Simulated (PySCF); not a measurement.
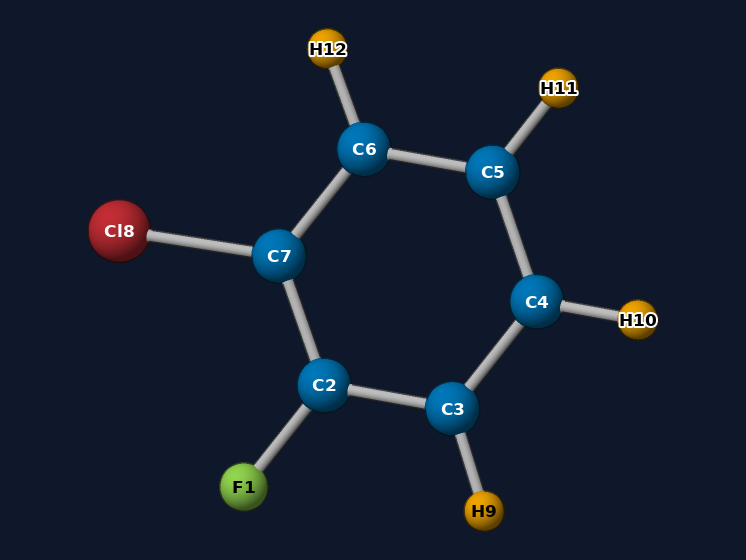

The questions are on isotropic NMR shieldings of the H atoms. The computed structure is the end point of a PBE0-D3(BJ)/def2-SVP optimisation. No frequency run is at hand to confirm it as a minimum. Method: GIAO LDA/pcSseg-1 NMR shielding, non-relativistic, gas phase (PySCF 2.14.0).

Give the isotropic NMR shieldings of the H atoms atom by atom.

```tsv
atom	σ (ppm)
H9	23.69
H10	23.61
H11	23.71
H12	23.37
```

Run time: the LDA/pcSseg-1 NMR shielding run behind this (12 atoms in its input) took 20 s of wall time on one thread (processor not recorded).
